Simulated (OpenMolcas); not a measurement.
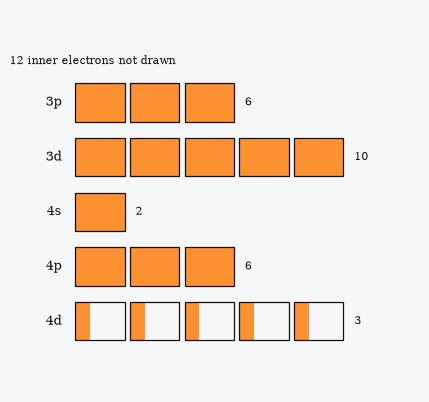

**Figure 1.** The outer shells of the leading configuration of the lowest level: a box for each of the 2l + 1 orbitals, shaded by the share of the shell that is filled, with the electron count at the right.

Mo³⁺ complex: multiconfigurational calculation

Mo³⁺ with 6 ligands (F; octahedron, 1.986 Å), embedded in KMgF3 by model potentials and point charges, whose field is part of the energies. Computed at this level: state-averaged SS-CASPT2, IPEA shift 0.25, imaginary shift 0.1 hartree, closed shells 4s 4p of the metal and the valence shells of the ligands correlated, active space 3 electrons in the shell 4d, basis ANO-RCC-VTZP on the metal and ANO-RCC-VDZP on the ligands, DKH2 scalar Hamiltonian, spin-orbit coupling by RASSI with atomic mean-field integrals (OpenMolcas).

### The input
```
&GATEWAY
Basis set
Mo.ANO-RCC-VTZP.
Mo1 0.0 0.0 0.0 Angstrom
End of basis
Basis set
F.ANO-RCC-VDZP.
L1 1.986000 0.000000 0.000000 Angstrom
L2 0.000000 1.986000 0.000000 Angstrom
L3 0.000000 0.000000 1.986000 Angstrom
End of basis
Basis set
K.EMB-AIMP.Lopez-Moraza.0s.0s.ECP.KMgF3.
PseudoCharge
* 16 symmetry-unique lattice sites within 7.6 angstrom
End of basis
Basis set
Mg.EMB-AIMP.Lopez-Moraza.0s.0s.ECP.KMgF3.
PseudoCharge
* 13 symmetry-unique lattice sites within 7.6 angstrom
End of basis
Basis set
F.EMB-AIMP.Lopez-Moraza.0s.0s.ECP.KMgF3.
PseudoCharge
* 39 symmetry-unique lattice sites within 7.6 angstrom
End of basis
Symmetry
XYZ
AngMom=0.0 0.0 0.0
AMFI
RICD
XField
1521 Angstrom 0
* Evjen-weighted lattice charges
&SEWARD
&RASSCF
FileOrb=start.orb
Symmetry=1
Spin=4
nActEl=3 0 0
Inactive=24 24
Ras2=5 0
CIRoot=10 10 1
SDav=10
CIMx=300
Iter=150 100
PrWF=0.3
OrbListing=Nothing
MaxOrb=0
LevShft=1.0
>>> COPY $Project.JobIph JOB001
&RASSCF
FileOrb=start.orb
Symmetry=1
Spin=2
nActEl=3 0 0
Inactive=24 24
Ras2=5 0
CIRoot=40 40 1
SDav=40
CIMx=300
Iter=150 100
PrWF=0.3
OrbListing=Nothing
MaxOrb=0
LevShft=1.0
>>> COPY $Project.JobIph JOB002
&RASSI
NrOfJobIphs=2 10 40
1 2 3 4 5 6 7 8 9 10
1 2 3 4 5 6 7 8 9 10 11 12 13 14 15 16 17 18 19 20 21 22 23 24 25 26 27
28 29 30 31 32 33 34 35 36 37 38 39 40
IphNames
JOB001
JOB002
EJob
SpinOrbit
DIPRint=1.0
SOCoupling=1000.0
Subsets=2
Property=9
'ANGMOM' 1 'ANGMOM' 2 'ANGMOM' 3 'MLTPL  1' 1 'MLTPL  1' 2 'MLTPL  1' 3
'AMFI' 1 'AMFI' 2 'AMFI' 3
SOProperty=3
'ANGMOM' 1 'ANGMOM' 2 'ANGMOM' 3
>>> COPY JOB001 $Project.JobIph
&CASPT2
Multistate=10 1 2 3 4 5 6 7 8 9 10
NoMult
Frozen=11 9
IPEA=0.25
Imaginary=0.1
MaxIter=60
WThr=0.0 0.3 0.05
PrWF=0.5
NoMix
>>> COPY JOB002 $Project.JobIph
&CASPT2
Multistate=40 1 2 3 4 5 6 7 8 9 10 11 12 13 14 15 16 17 18 19 20 21 22
23 24 25 26 27 28 29 30 31 32 33 34 35 36 37 38 39 40
NoMult
Frozen=11 9
IPEA=0.25
Imaginary=0.1
MaxIter=60
WThr=0.0 0.3 0.05
PrWF=0.5
NoMix
```

The file start.orb holds starting orbitals from an earlier step. A driver script formed the levels outside the program, from RASSI's spin-orbit matrix and the CASPT2 energies (for multi-state variants, the effective Hamiltonian), averaged over the components of each term or state. The log and the time are those of the CASPT2 step.

Run as:
```bash
OMP_NUM_THREADS=1 MOLCAS_MEM=2457 MOLCAS_PROJECT=a pymolcas a.inp > a.log  # once for each step of the input, in one work folder
```

### The program's output (extracts)
```
--- CASPT2 ---
Orbital specifications:
      -----------------------

      Symmetry species                           1   2
                                                ag  au
      Frozen orbitals                           11   9
      Inactive orbitals                         13  15
      Active orbitals                            5   0
      Secondary orbitals                        49  50
      Deleted orbitals                           0   0
      Number of basis functions                 78  74
Type of calculation                        SS-CASPT2
      Fock operator                              state-specific
      IPEA shift                                 0.25
      Real shift                                 0.00
      Imaginary shift                            0.10
      The input orbitals will be transformed to quasi-canonical
Reference energy:       -4644.8431888236
      E2 (Non-variational):      -1.6115143637
      Shift correction:          -0.0009386603
      E2 (Variational):          -1.6124530240
      Total energy:           -4646.4556418476
      Residual norm:              0.0000005224
      Reference weight:           0.73763
      Contributions to the CASPT2 correlation energy
      Active & Virtual Only:         -0.0163742136
      One Inactive Excited:          -0.1808420913
      Two Inactive Excited:          -1.4142980588
Reference energy:       -4644.7073161687
      E2 (Non-variational):      -1.6062747310
      Shift correction:          -0.0009303123
      E2 (Variational):          -1.6072050433
      Total energy:           -4646.3145212120
      Residual norm:              0.0000007692
      Reference weight:           0.73880
      Contributions to the CASPT2 correlation energy
      Active & Virtual Only:         -0.0161059219
      One Inactive Excited:          -0.1870848574
      Two Inactive Excited:          -1.4030839517
::    CASPT2 Root  1     Total energy:  -4646.45564185
::    CASPT2 Root  2     Total energy:  -4646.31452121
::    CASPT2 Root  3     Total energy:  -4646.31454787
::    CASPT2 Root  4     Total energy:  -4646.31444044
::    CASPT2 Root  5     Total energy:  -4646.28629710
::    CASPT2 Root  6     Total energy:  -4646.28626123
::    CASPT2 Root  7     Total energy:  -4646.28629549
::    CASPT2 Root  8     Total energy:  -4646.16512173
::    CASPT2 Root  9     Total energy:  -4646.16512157
::    CASPT2 Root 10     Total energy:  -4646.16521163
--- CASPT2 ---
Orbital specifications:
      -----------------------

      Symmetry species                           1   2
                                                ag  au
      Frozen orbitals                           11   9
      Inactive orbitals                         13  15
      Active orbitals                            5   0
      Secondary orbitals                        49  50
      Deleted orbitals                           0   0
      Number of basis functions                 78  74
Type of calculation                        SS-CASPT2
      Fock operator                              state-specific
      IPEA shift                                 0.25
      Real shift                                 0.00
      Imaginary shift                            0.10
      The input orbitals will be transformed to quasi-canonical
Reference energy:       -4644.7768406449
      E2 (Non-variational):      -1.6279133849
      Shift correction:          -0.0009764449
      E2 (Variational):          -1.6288898298
      Total energy:           -4646.4057304747
      Residual norm:              0.0000002953
      Reference weight:           0.73391
      Contributions to the CASPT2 correlation energy
      Active & Virtual Only:         -0.0240982302
      One Inactive Excited:          -0.1848266480
      Two Inactive Excited:          -1.4189885066
Reference energy:       -4644.7768406448
      E2 (Non-variational):      -1.6278216859
      Shift correction:          -0.0009766285
      E2 (Variational):          -1.6287983144
      Total energy:           -4646.4056389592
      Residual norm:              0.0000002932
      Reference weight:           0.73392
      Contributions to the CASPT2 correlation energy
      Active & Virtual Only:         -0.0241028536
      One Inactive Excited:          -0.1847303612
      Two Inactive Excited:          -1.4189884710
::    CASPT2 Root  1     Total energy:  -4646.40573047
::    CASPT2 Root  2     Total energy:  -4646.40563896
::    CASPT2 Root  3     Total energy:  -4646.40560263
::    CASPT2 Root  4     Total energy:  -4646.40561911
::    CASPT2 Root  5     Total energy:  -4646.40554023
::    CASPT2 Root  6     Total energy:  -4646.37435228
::    CASPT2 Root  7     Total energy:  -4646.37434537
::    CASPT2 Root  8     Total energy:  -4646.37428425
::    CASPT2 Root  9     Total energy:  -4646.27878622
::    CASPT2 Root 10     Total energy:  -4646.26609780
::    CASPT2 Root 11     Total energy:  -4646.26603332
::    CASPT2 Root 12     Total energy:  -4646.26612561
::    CASPT2 Root 13     Total energy:  -4646.26620409
::    CASPT2 Root 14     Total energy:  -4646.26626745
::    CASPT2 Root 15     Total energy:  -4646.26636561
::    CASPT2 Root 16     Total energy:  -4646.26248052
::    CASPT2 Root 17     Total energy:  -4646.26288757
::    CASPT2 Root 18     Total energy:  -4646.24715734
::    CASPT2 Root 19     Total energy:  -4646.24724328
::    CASPT2 Root 20     Total energy:  -4646.24724653
::    CASPT2 Root 21     Total energy:  -4646.23313396
::    CASPT2 Root 22     Total energy:  -4646.23300217
::    CASPT2 Root 23     Total energy:  -4646.23289921
::    CASPT2 Root 24     Total energy:  -4646.22990761
::    CASPT2 Root 25     Total energy:  -4646.18822910
::    CASPT2 Root 26     Total energy:  -4646.18826297
::    CASPT2 Root 27     Total energy:  -4646.12507685
::    CASPT2 Root 28     Total energy:  -4646.12508231
::    CASPT2 Root 29     Total energy:  -4646.12499301
::    CASPT2 Root 30     Total energy:  -4646.11617582
```

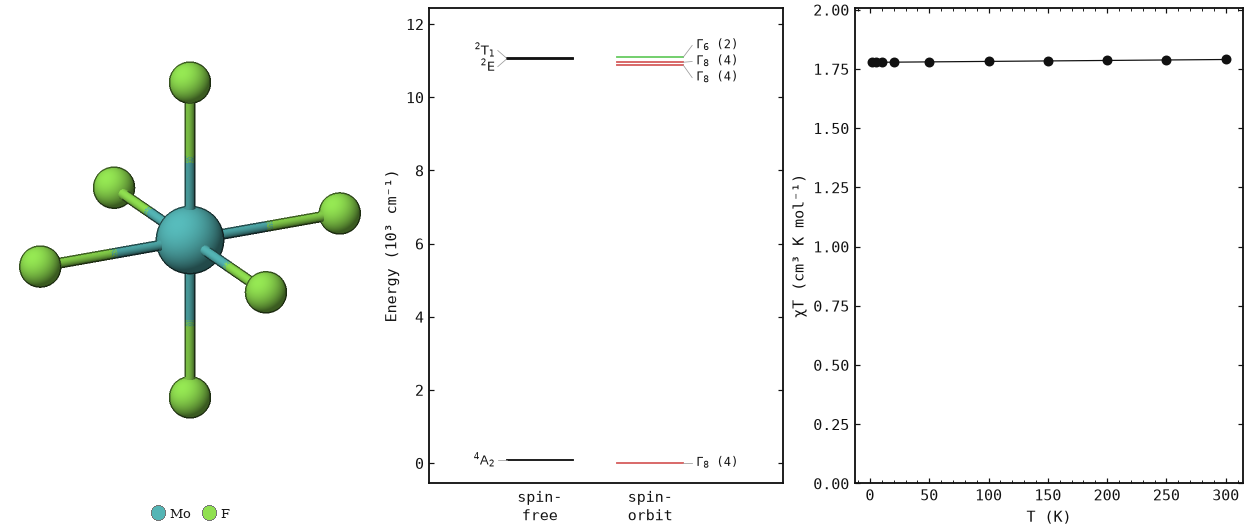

**Figure 2.** Mo³⁺ (4d³) as a dopant in KMgF₃, a cluster with its 6 nearest F⁻ at 1.986 Å (octahedron) embedded in model potentials and point charges; the geometry was set, not optimised, and its levels and susceptibility. Labels give the representation in O, Td, D4 or D3 as the site allows (double group for half-integer spin) where it could be assigned and, in brackets, the degeneracy; spin-free states, where drawn, share the zero of the spin-orbit levels. Powder susceptibility by Van Vleck's formula. The ground level is Γ₈, 4-fold degenerate, 100 % from states of spin multiplicity 4. The next level lies at 10,900 cm⁻¹ (Γ₈). The lowest spin-free state is ⁴A₂. χT is 1.78 cm³ K mol⁻¹ at 2 K and 1.79 at 300 K, an effective moment of 3.78 μB.

### Results in brief

```tsv
quantity	value
outcome	converged
energy of the lowest spin-free term	−4646.45564 hartree
energy of the lowest spin-orbit level	−4646.45602 hartree
CASPT2 correlation energy	−1.6125 hartree
largest spread among components of a term	89.3 cm⁻¹
lowest reference weight	0.730
hardware	1 thread of AMD EPYC (Zen 5), 16 GiB of memory available, shared host
wall time	84 s
peak memory	0.4 GiB
```

### Notes

The components of ²E, which symmetry makes degenerate, are split by 89 cm⁻¹ in CASPT2, and those of 1 more by over 50 cm⁻¹. This is an artefact; the levels of such states rest on averages and are uncertain by about as much. Caveats: the geometry is set by hand, with no relaxation.
